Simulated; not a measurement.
# C on Ru(0001): change of the work function

How does C on the bridge site change the work function of Ru(0001) as the layer fills?

Method: plane-wave DFT, r2SCAN, built-in PAW.

## 1. Starting point

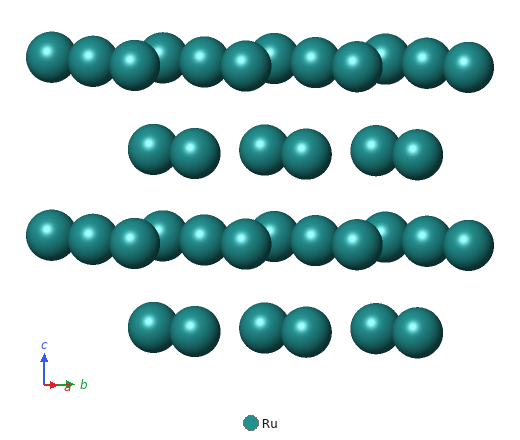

The starting structure, seen from the side, with the c axis up (ruthenium teal). 2×3×1 cells are drawn. Some periodic images of atoms are drawn too.

The cell holds 4 atoms: 4 Ru. Its edges and angles: a = 2.700 Å, b = 2.700 Å, c = 24.415 Å, α = 90.0°, β = 90.0°, γ = 60.0°. Vacuum lies along c.

As a file:

```cif
data_structure
_symmetry_space_group_name_H-M 'P 1'
_symmetry_Int_Tables_number 1
_cell_length_a 2.7000
_cell_length_b 2.7000
_cell_length_c 24.4152
_cell_angle_alpha 90.000
_cell_angle_beta 90.000
_cell_angle_gamma 60.000
_cell_volume 154.14
loop_
_atom_site_label
_atom_site_type_symbol
_atom_site_fract_x
_atom_site_fract_y
_atom_site_fract_z
_atom_site_occupancy
Ru1 Ru 0.66667 0.66667 0.36862 1
Ru2 Ru 0.00000 0.00000 0.45621 1
Ru3 Ru 0.66667 0.66667 0.54379 1
Ru4 Ru 0.00000 0.00000 0.63138 1
```

## 2. The clean slab

The bare slab comes first, as the zero from which every change is counted. The two lowest layers are held at bulk places and the upper ones relax. The dipole correction removes the false field that a one-sided slab makes across the periodic vacuum, so each face gets a flat vacuum level of its own.

Contents of input.yaml:

```yaml
crystal:
  lattice:
    - [2.7, 0.0, 0.0]
    - [1.35, 2.3382685902, 0.0]
    - [0.0, 0.0, 24.4152]
  atoms:
    - { symbol: Ru, position: [0.6666666667, 0.6666666667, 0.3686228251] }
    - { symbol: Ru, position: [0.0, 0.0, 0.4562076084] }
    - { symbol: Ru, position: [0.6666666667, 0.6666666667, 0.5437923916] }
    - { symbol: Ru, position: [0.0, 0.0, 0.6313771749] }
kpoints:
  mp_grid: { grid: [13, 13, 1] }
hamiltonian:
  xc: r2scan
scf:
  occupations: { method: fermi_dirac, width: 0.1 }
  convergence: { dr2_threshold: 1.0e-08 }
efield:
  axis: 3
  dipole_correction: true
  ramp_position: 0.97
  ramp_width: 0.06
relax:
  f_tol: 0.02
  max_steps: 60
  constraints: [{ sites: [0, 1] }]
output:
  write_potential: true
  write_density: true
  volumetric_format: npy
```

The run is started by

```sh
$ dft run input.yaml --threads 4 --pin off --max-ram 12288MiB --backend cpu --events-out ev --progress --plain --runs-dir out
```

Numbers of over 12 decimals in the logs are rounded to 6 here.

The program printed:

```text
Engine: dft, aarch64-unknown-linux-gnu
Pseudopotentials: kind: paw
Pseudopotential: Ru, paw, valence charge 16, recommended cutoff 500 eV (meta_gga), Ru.paw
Functional definition: r2SCAN
  parameter k0 = 0.174
  parameter k1 = 0.065
  parameter a1 = 4.9479
  exchange = r2scan_x(k0 = k0, k1 = k1, a1 = a1)
  correlation = r2scan_c
Crystal: 4 atoms, lattice volume = 154.141 Å³
Basis set: ecut = 500 eV, 3833 PW (Γ), exchange–correlation on 80×80×720 points (64 copies of the dense FFT grid, shifted against one another)
Bands: 39, of which v1, the nominal top of the filled ones, is band 32 counted from 1 (31 counted from 0)
Symmetry: 6 space group operations
k-points: 21 of 169 (time reversal used)
Non-local potential: Ru, projectors of the file, l = 0: 3, l = 1: 2, l = 2: 2, l = 3: 1
PAW form: soft (Blöchl's): semilocal exchange-correlation on the pseudo side does not see the compensation charge
PAW frozen core: Ru, regenerated for the run's functional (the file was generated under x = pbe(κ = 0.804, μ = 0.219515), c = pbe(β = 0.066725))
PAW one-centre angular grid: Ru, 590 points (default); XC on 160 Gauss nodes
Initial density: superposition of atomic densities (neutral atoms: chi_scale 0, normalization atom), corrected by the library's trained network
Initial wavefunctions: pseudopotential atomic-orbital guess
Functional: x = r2scan, c = r2scan; τ floored in thin density (d = 2e-4 eV/Å³)
SCF iter   1: F=—  HF=-23560.542953 eV  |F-HF|=—  |Δ(HF+E_count)|=         —  Δρ=9.38e-3  dr2=3.14e-1  dr2_τ=3.61e-2  ethr=1.77e-3  p=0.000 e·Å  D=1.89e-14 V/Å  ΔV_dip=-0.00 eV  dr2_dipole=5.36e-8  V_vac-E_F(+/−)=4.83/4.83 eV  ⟨swp⟩=7.5  Hψ=3589  notcnv=0
efield: sawtooth ramp at fractional position 0.9700 (set: `efield.ramp_position`, or a place that a band, a saddle search or an elastic batch's reference lends), width 0.0600; the density the first Hamiltonian is built on has a dipole p = 0.000 e·Å; the dipole correction subtracts the counter field D = 1.89e-14 V/Å, which shifts the + side's vacuum level by -0.00 eV against the − side's; the planar-averaged density in the ramp window peaks in size at 1.0e-5 e/Å³
preconditioner: auto → LDOS  [metal: Δε(μ)=0.036 eV  Ē_g=4.938 eV  σ=0.100 eV  W_gap=0.09  n_scr=18 (ndim 8)  ℏωp=16.9 eV  f_vac=0.584  D(μ)=4.62/eV (n_scr^D=18)  β→1.0]
SCF iter   2: F=—  HF=-23560.586745 eV  |F-HF|=—  |Δ(HF+E_count)|=   4.38e-2  Δρ=3.67e-3  dr2=2.58e-2  dr2_τ=7.07e-3  ethr=4.91e-4  p=0.000 e·Å  D=3.45e-6 V/Å  ΔV_dip=-0.00 eV  dr2_dipole=1.12e-6  V_vac-E_F(+/−)=5.02/5.02 eV  ⟨swp⟩=2.0  Hψ=1446  notcnv=0
SCF iter   3: F=—  HF=-23560.583710 eV  |F-HF|=—  |Δ(HF+E_count)|=   3.04e-3  Δρ=1.50e-3  dr2=5.09e-3  dr2_τ=3.62e-4  ethr=4.04e-5  p=-0.000 e·Å  D=-1.15e-5 V/Å  ΔV_dip=0.00 eV  dr2_dipole=1.84e-6  V_vac-E_F(+/−)=5.06/5.06 eV  ⟨swp⟩=3.8  Hψ=1991  notcnv=0
SCF iter   4: F=—  HF=-23560.582571 eV  |F-HF|=—  |Δ(HF+E_count)|=   1.14e-3  Δρ=3.11e-4  dr2=2.22e-4  dr2_τ=2.12e-5  ethr=7.95e-6  p=-0.000 e·Å  D=-9.06e-6 V/Å  ΔV_dip=0.00 eV  dr2_dipole=4.29e-8  V_vac-E_F(+/−)=5.06/5.06 eV  ⟨swp⟩=2.4  Hψ=1295  notcnv=0
SCF iter   5: F=—  HF=-23560.582603 eV  |F-HF|=—  |Δ(HF+E_count)|=   3.21e-5  Δρ=1.13e-4  dr2=1.71e-5  dr2_τ=2.28e-6  ethr=3.46e-7  p=-0.000 e·Å  D=-3.11e-6 V/Å  ΔV_dip=0.00 eV  dr2_dipole=1.89e-8  V_vac-E_F(+/−)=5.08/5.08 eV  ⟨swp⟩=3.2  Hψ=1679  notcnv=0
SCF iter   6: F=—  HF=-23560.582613 eV  |F-HF|=—  |Δ(HF+E_count)|=   9.52e-6  Δρ=3.37e-5  dr2=3.53e-6  dr2_τ=1.69e-7  ethr=2.67e-8  p=-0.000 e·Å  D=-1.88e-6 V/Å  ΔV_dip=0.00 eV  dr2_dipole=6.36e-10  V_vac-E_F(+/−)=5.08/5.08 eV  ⟨swp⟩=2.7  Hψ=1430  notcnv=0
SCF iter   7: F=—  HF=-23560.582684 eV  |F-HF|=—  |Δ(HF+E_count)|=   7.17e-5  Δρ=1.20e-5  dr2=5.25e-7  dr2_τ=4.16e-8  ethr=5.52e-9  p=0.000 e·Å  D=1.43e-7 V/Å  ΔV_dip=-0.00 eV  dr2_dipole=8.99e-11  V_vac-E_F(+/−)=5.09/5.09 eV  ⟨swp⟩=2.2  Hψ=1322  notcnv=0
SCF iter   8: F=—  HF=-23560.582685 eV  |F-HF|=—  |Δ(HF+E_count)|=   2.05e-7  Δρ=4.44e-6  dr2=4.49e-8  dr2_τ=1.91e-9  ethr=8.20e-10  p=0.000 e·Å  D=5.89e-8 V/Å  ΔV_dip=-0.00 eV  dr2_dipole=2.44e-11  V_vac-E_F(+/−)=5.09/5.09 eV  ⟨swp⟩=2.6  Hψ=1287  notcnv=0
SCF iter   9: F=-23560.582685 eV  HF=-23560.582685 eV  |F-HF|=3.82e-10  |Δ(HF+E_count)|=   3.54e-8  Δρ=9.37e-7  dr2=2.25e-9  dr2_τ=2.34e-10  ethr=1.56e-11  p=0.000 e·Å  D=2.01e-7 V/Å  ΔV_dip=-0.00 eV  dr2_dipole=1.09e-11  V_vac-E_F(+/−)=5.09/5.09 eV  ⟨swp⟩=11.5  Hψ=6492  notcnv=0
SCF 1 converged in 9 iterations: F = -23560.582685 eV  dr2 = 2.25e-9
  greatest PAW one-centre occupation: 0.997 electrons in one spin orbital (limit 2), on the Ru atom at site 0 (counted from 0), in its partial waves of l = 1
relax step   1: F+E_penalty+E_count = -23560.58268461 eV  Δ(F+E_penalty+E_count) = +0.000e0 eV  max|allowed force component| = 8.299e-1 eV/Å  Δτ_max = 0.0000 Å  (9 SCF iters, accepted)
Initial density: handed on by an earlier stage of this run
Initial wavefunctions: those handed on with the density
SCF iter   1: F=—  HF=-23560.105947 eV  |F-HF|=—  |Δ(HF+E_count)|=         —  Δρ=1.67e-2  dr2=4.76e0  dr2_τ=3.77e0  ethr=3.10e-3  p=0.000 e·Å  D=2.78e-7 V/Å  ΔV_dip=-0.00 eV  dr2_dipole=1.75e0  V_vac-E_F(+/−)=5.01/5.01 eV  ⟨swp⟩=4.4  Hψ=2071  notcnv=0
efield: sawtooth ramp at fractional position 0.9700 (set: `efield.ramp_position`, or a place that a band, a saddle search or an elastic batch's reference lends), width 0.0600; the density the first Hamiltonian is built on has a dipole p = 0.000 e·Å; the dipole correction subtracts the counter field D = 2.78e-7 V/Å, which shifts the + side's vacuum level by -0.00 eV against the − side's; the planar-averaged density in the ramp window peaks in size at 9.8e-6 e/Å³
preconditioner: auto → LDOS  [metal: Δε(μ)=0.037 eV  Ē_g=5.101 eV  σ=0.100 eV  W_gap=0.09  n_scr=18 (ndim 8)  ℏωp=16.9 eV  f_vac=0.591  D(μ)=4.22/eV (n_scr^D=16)  β→1.0]
SCF iter   2: F=—  HF=-23560.629341 eV  |F-HF|=—  |Δ(HF+E_count)|=   5.23e-1  Δρ=8.30e-3  dr2=8.12e-1  dr2_τ=4.18e-2  ethr=3.10e-3  p=0.012 e·Å  D=1.46e-2 V/Å  ΔV_dip=-0.36 eV  dr2_dipole=3.33e-1  V_vac-E_F(+/−)=4.77/5.13 eV  ⟨swp⟩=2.2  Hψ=1193  notcnv=0
SCF iter   3: F=—  HF=-23560.606638 eV  |F-HF|=—  |Δ(HF+E_count)|=   2.27e-2  Δρ=3.13e-3  dr2=1.26e-1  dr2_τ=2.74e-3  ethr=1.27e-3  p=0.005 e·Å  D=5.61e-3 V/Å  ΔV_dip=-0.14 eV  dr2_dipole=3.66e-2  V_vac-E_F(+/−)=4.96/5.10 eV  ⟨swp⟩=2.2  Hψ=1221  notcnv=0
[...]
SCF iter   1: F=—  HF=-23560.620563 eV  |F-HF|=—  |Δ(HF+E_count)|=         —  Δρ=3.19e-4  dr2=1.27e-3  dr2_τ=2.00e-3  ethr=5.73e-6  p=0.002 e·Å  D=2.08e-3 V/Å  ΔV_dip=-0.05 eV  dr2_dipole=4.76e-4  V_vac-E_F(+/−)=5.02/5.07 eV  ⟨swp⟩=2.1  Hψ=1357  notcnv=0
efield: sawtooth ramp at fractional position 0.9700 (set: `efield.ramp_position`, or a place that a band, a saddle search or an elastic batch's reference lends), width 0.0600; the density the first Hamiltonian is built on has a dipole p = 0.002 e·Å; the dipole correction subtracts the counter field D = 2.08e-3 V/Å, which shifts the + side's vacuum level by -0.05 eV against the − side's; the planar-averaged density in the ramp window peaks in size at 4.3e-6 e/Å³
preconditioner: auto → LDOS  [metal: Δε(μ)=0.041 eV  Ē_g=5.011 eV  σ=0.100 eV  W_gap=0.10  n_scr=18 (ndim 8)  ℏωp=16.9 eV  f_vac=0.589  D(μ)=4.55/eV (n_scr^D=16)  β→1.0]
SCF iter   2: F=—  HF=-23560.621606 eV  |F-HF|=—  |Δ(HF+E_count)|=   1.04e-3  Δρ=2.31e-4  dr2=1.04e-4  dr2_τ=6.87e-6  ethr=1.98e-6  p=0.001 e·Å  D=1.72e-3 V/Å  ΔV_dip=-0.04 eV  dr2_dipole=1.47e-5  V_vac-E_F(+/−)=5.03/5.07 eV  ⟨swp⟩=2.5  Hψ=1532  notcnv=0
SCF iter   3: F=—  HF=-23560.621598 eV  |F-HF|=—  |Δ(HF+E_count)|=   8.26e-6  Δρ=6.73e-5  dr2=2.16e-5  dr2_τ=2.06e-6  ethr=1.63e-7  p=0.002 e·Å  D=1.96e-3 V/Å  ΔV_dip=-0.05 eV  dr2_dipole=3.02e-6  V_vac-E_F(+/−)=5.02/5.07 eV  ⟨swp⟩=2.4  Hψ=1409  notcnv=0
SCF iter   4: F=—  HF=-23560.621595 eV  |F-HF|=—  |Δ(HF+E_count)|=   2.46e-6  Δρ=2.79e-5  dr2=3.04e-6  dr2_τ=1.68e-7  ethr=3.38e-8  p=0.002 e·Å  D=1.95e-3 V/Å  ΔV_dip=-0.05 eV  dr2_dipole=6.05e-7  V_vac-E_F(+/−)=5.02/5.07 eV  ⟨swp⟩=2.8  Hψ=1447  notcnv=0
SCF iter   5: F=—  HF=-23560.621663 eV  |F-HF|=—  |Δ(HF+E_count)|=   6.75e-5  Δρ=9.77e-6  dr2=2.13e-7  dr2_τ=1.51e-8  ethr=4.75e-9  p=0.002 e·Å  D=1.98e-3 V/Å  ΔV_dip=-0.05 eV  dr2_dipole=7.11e-8  V_vac-E_F(+/−)=5.02/5.07 eV  ⟨swp⟩=2.4  Hψ=1238  notcnv=0
SCF iter   6: F=—  HF=-23560.621663 eV  |F-HF|=—  |Δ(HF+E_count)|=   8.54e-8  Δρ=3.25e-6  dr2=3.24e-8  dr2_τ=2.46e-9  ethr=3.33e-10  p=0.002 e·Å  D=2.01e-3 V/Å  ΔV_dip=-0.05 eV  dr2_dipole=3.68e-11  V_vac-E_F(+/−)=5.02/5.07 eV  ⟨swp⟩=2.6  Hψ=1613  notcnv=0
SCF iter   7: F=-23560.621663 eV  HF=-23560.621663 eV  |F-HF|=1.79e-9  |Δ(HF+E_count)|=   2.35e-9  Δρ=1.45e-6  dr2=4.52e-9  dr2_τ=2.08e-10  ethr=1.56e-11  p=0.002 e·Å  D=2.01e-3 V/Å  ΔV_dip=-0.05 eV  dr2_dipole=1.36e-10  V_vac-E_F(+/−)=5.02/5.07 eV  ⟨swp⟩=11.3  Hψ=6403  notcnv=0
SCF 4 converged in 7 iterations: F = -23560.621663 eV  dr2 = 4.52e-9
relax step   4: F+E_penalty+E_count = -23560.62166294 eV  Δ(F+E_penalty+E_count) = -4.995e-5 eV  max|allowed force component| = 2.400e-4 eV/Å  Δτ_max = 0.0038 Å  (7 SCF iters, accepted)
NSCF: frozen V_eff on 21 k-points
the band table was solved once a step of the walk had ended and its energy, with any forces and stress, was formed, with the checks that follow a solve (3558 applications of the Hamiltonian). They found nothing against the state; the energy, forces and stress were not computed again (output.eigenvalues in the input reference)
iter 1 solved again at ethr=7.16e-12 eV; its pass at ethr=3.10e-3 eV (dr2=4.58e-9 eV) is discarded
SCF iter   1: F=—  HF=-23560.621663 eV  |F-HF|=—  |Δ(HF+E_count)|=         —  Δρ=1.45e-6  dr2=4.51e-9  dr2_τ=2.08e-10  ethr=7.16e-12  p=0.002 e·Å  D=2.01e-3 V/Å  ΔV_dip=-0.05 eV  dr2_dipole=1.36e-10  V_vac-E_F(+/−)=5.02/5.07 eV  ⟨swp⟩=1.6  Hψ=2961  notcnv=0
efield: sawtooth ramp at fractional position 0.9700 (kept from the solve that this one continues, or follows in the run), width 0.0600; the density the first Hamiltonian is built on has a dipole p = 0.002 e·Å; the dipole correction subtracts the counter field D = 2.01e-3 V/Å, which shifts the + side's vacuum level by -0.05 eV against the − side's; the planar-averaged density in the ramp window peaks in size at 4.3e-6 e/Å³
preconditioner: auto → LDOS  [metal: Δε(μ)=0.038 eV  Ē_g=5.012 eV  σ=0.100 eV  W_gap=0.09  n_scr=18 (ndim 8)  ℏωp=16.9 eV  f_vac=0.589  D(μ)=4.55/eV (n_scr^D=16)  β→1.0]
SCF iter   2: F=-23560.621663 eV  HF=-23560.621663 eV  |F-HF|=5.42e-10  |Δ(HF+E_count)|=   3.83e-9  Δρ=6.02e-7  dr2=1.59e-9  dr2_τ=4.71e-11  ethr=7.05e-12  p=0.002 e·Å  D=2.01e-3 V/Å  ΔV_dip=-0.05 eV  dr2_dipole=1.57e-10  V_vac-E_F(+/−)=5.02/5.07 eV  ⟨swp⟩=10.0  Hψ=5763  notcnv=0
SCF 5 converged in 2 iterations: F = -23560.621663 eV  dr2 = 1.59e-9
NSCF: frozen V_eff on 21 k-points
the band table was solved once a step of the walk had ended and its energy, with any forces and stress, was formed, with the checks that follow a solve (3523 applications of the Hamiltonian). They found nothing against the state; the energy, forces and stress were not computed again (output.eigenvalues in the input reference)
WARN: The output density's exchange-correlation potential varies sharply where the density is thin. Do not read a vacuum level from v_tot or v_xc, or from such a field of the output density. On a cell that repeats whose density bears no net charge and no dipole along the vacuum's axis use v_es (v_loc + v_h of the components); under efield.dipole_correction with no amplitude use v_es + v_field, which holds any externa [...]
SCF converged after 2 iterations
Free energy (F): -23560.621663 eV
Harris-Foulkes:  -23560.621663 eV  (|F-HF|=5.42e-10)
Internal energy: -23560.473467 eV  (E = F + TS)
E sigma→0 (E₀):  -23560.547565 eV
Entropy (-TS):   -0.148196 eV (-37.049 meV/atom)
Fermi energy:    5.036218 eV
Dipole field:    D = 0.002034 V/Å  (p = 0.001732 e·Å, saw-weighted, corrected)
Work function:   Φ+ = 5.0210 eV   Φ− = 5.0706 eV
Levels:          The Fermi level and band energies are counted from a zero that moves with the ramp; work functions are not
--- Per-component energies (eV) ---
  E_band       = -1441.709792
  E_kinetic    = 2053.517855
  E_local      = -109436.492756  (includes V_loc(G=0)·N_el)
  E_nonlocal   = 1373.887911
  E_hartree    = 53235.109671
  E_xc         = -733.601199
  E_vxc        = -1062.921306  (∫ρ·V_xc dr)
  E_paw        = -13916.430614  (= ΣΔE_a)
  E_vpaw       = -915.014262  (= ΣTr[D̂ρ^β])
  E_aug_tail   = 0.000389  (compensation charges beyond the density's cutoff)
  E_vtau       = 75.097235  (kinetic-family band-sum trace: ∫τ·v_τ [+ j·A + Jᵃ·Aᵃ] dr)
  E_efield     = 0.000002  (sawtooth field / dipole correction)
  E_vefield    = 0.003286  (∫n·V_field dr)
  E_ewald      = 43864.779098
  E_core_change = -1.243822  (= ΣΔE_core)
  E_smearing   = -0.148196  (= −TS)
  E_closure    = 0.000000  (closes the sum)
  Σ components = -23560.621663   (vs F -23560.621663, Δ=0.00e0)
--- Forces (eV/Å), atoms counted from 1 ---
  atom   1  Ru     0.00000000     0.00000000     0.80750697
  atom   2  Ru    -0.00000000     0.00000000    -0.80754663
  atom   3  Ru    -0.00000000    -0.00000000    -0.00019392
  atom   4  Ru    -0.00000000    -0.00000000     0.00024264
  max |Σ_I F_I| component: 9.06e-6 eV/Å
--- Band table (eV; the first three rows and the last of 21) ---
  k-point 0: bands = [... 28 lower, 2.9756, 2.9756, 3.2469, 4.1270, 4.1270, 5.1544, 5.1895, 5.1895, ... 3 higher]
  k-point 1: bands = [... 28 lower, 2.9419, 3.1223, 3.2971, 3.9852, 4.0805, 4.6989, 4.9799, 5.1375, ... 3 higher]
  k-point 2: bands = [... 28 lower, 3.1421, 3.2776, 3.5439, 3.5723, 4.0712, 4.1614, 4.7630, 5.0453, ... 3 higher]
  k-point 20: bands = [... 28 lower, 3.0201, 3.7498, 4.3814, 5.6649, 5.7136, 5.9040, 6.2559, 6.4500, ... 3 higher]
--- Relaxed structure (4 steps of the walk, 4 accepted, 0 SCFs on fresh bases) ---
  F+E_penalty+E_count = -23560.62166294 eV   max|allowed force component| = 2.400e-4 eV/Å
  atoms:
    - { symbol: Ru, position: [0.666667, 0.666667, 0.3686228251] }
    - { symbol: Ru, position: [0.0, 0.0, 0.456208] }
    - { symbol: Ru, position: [0.666667, 0.666667, 0.543504] }
    - { symbol: Ru, position: [-3.85903460076146e-18, 0, 0.627533] }
```

The job ended after 31 s (4 threads of Arm Neoverse V1, shared host; peak memory 0.75 GiB).

Relaxation path:

```
step  energy less that of the first step (eV)  largest force component (eV/Å)
   1                                   0.0000                          0.8299
   2                                  -0.0188                          0.6589
   3                                  -0.0389                          0.0313
   4                                  -0.0390                          0.0002
```

Forces are held to the 6 operations that the run works with; a distortion that breaks them can't arise in this run.

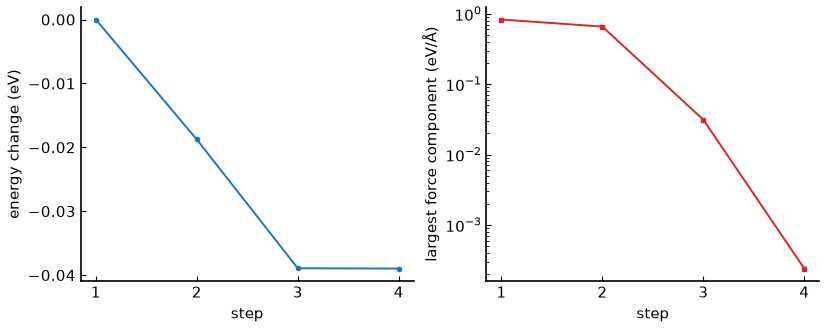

Energy and largest force along the relaxation.

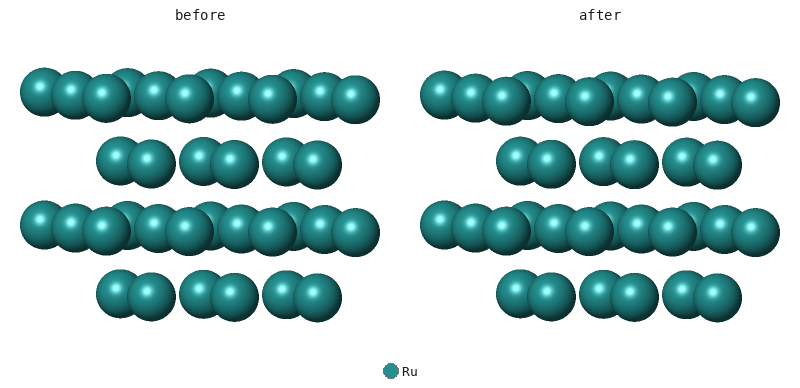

The structure before and after the relaxation, drawn at the same scale.

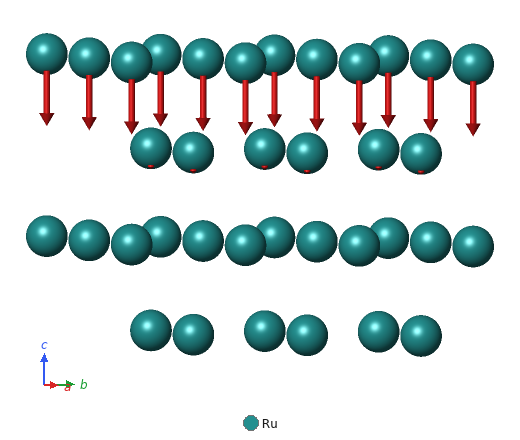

Displacements in the relaxation, exaggerated; the longest in the cell stands for 0.09 Å. 2×3×1 cells are drawn. Some periodic images of atoms are drawn too.

The atoms that moved most (Å):

```
atom     dx     dy      dz  length
 Ru4  0.000  0.000  -0.094   0.094
 Ru3  0.000  0.000  -0.007   0.007
```

Final coordinates:

```cif
data_structure
_symmetry_space_group_name_H-M 'P 1'
_symmetry_Int_Tables_number 1
_cell_length_a 2.7000
_cell_length_b 2.7000
_cell_length_c 24.4152
_cell_angle_alpha 90.000
_cell_angle_beta 90.000
_cell_angle_gamma 60.000
_cell_volume 154.14
loop_
_atom_site_label
_atom_site_type_symbol
_atom_site_fract_x
_atom_site_fract_y
_atom_site_fract_z
_atom_site_occupancy
Ru1 Ru 0.66667 0.66667 0.36862 1
Ru2 Ru 0.00000 0.00000 0.45621 1
Ru3 Ru 0.66667 0.66667 0.54350 1
Ru4 Ru 0.00000 0.00000 0.62753 1
```

This step gave:

```
energy at zero smearing        : -23560.5476 eV
work function, upper face      : 5.021 eV
work function, lower face      : 5.071 eV
dipole along the normal        : 0.001732 e·Å
step between the vacuum levels : -0.04966 eV
```

Running mean over 2.138 Å of the planar mean; the ramp of the sawtooth is left out. Electron's electrostatic potential energy less the Fermi level against z:

```
z (Å)  electron's electrostatic potential energy less the Fermi level (eV)
    3                                                                 5.07
    4                                                                 5.07
    5                                                                 5.06
    6                                                                 4.98
    7                                                                 3.95
    8                                                                -6.21
    9                                                                -14.1
   10                                                                -14.5
   11                                                                -14.7
   12                                                                -14.9
   13                                                                -14.9
   14                                                                -15.7
   15                                                                -14.9
   16                                                                -10.7
   17                                                                 2.32
   18                                                                 4.82
   19                                                                 5.01
   20                                                                 5.02
   21                                                                 5.02
```

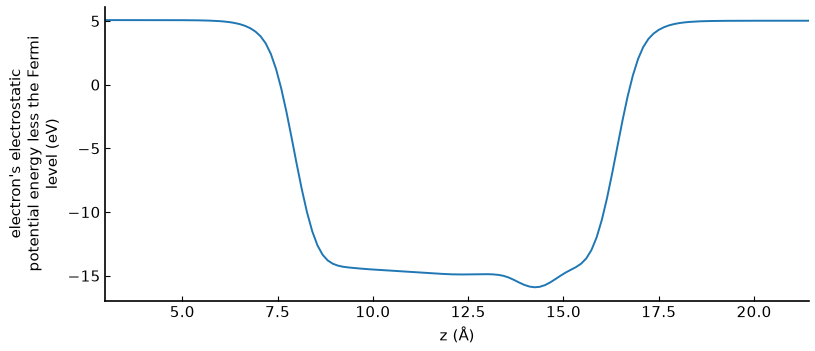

Electron's electrostatic potential energy less the Fermi level, plotted against z.

The relaxation took 4 steps and lowered the energy by 0.039 eV; the largest force on the free atoms ends at 2.4e-4 eV/Å.

The work function of the upper face is 5.02 eV.

(Part 1 of 6 ends here.)

[Logs are printed without paths, hosts, clocks, repeated set-up lines and the standing remarks that a program may print on its own settings, such as how far it seeks lower states.]

[Hosts, paths, dates, database ids (printed as entryN), source tags and the programs' standing remarks are cut or masked in the printed files.]

[Maps of the electrostatic potential energy from the program leave out the sawtooth potential of an applied field or a dipole correction, so their vacuum need not be flat; planar profiles and work functions include it.]
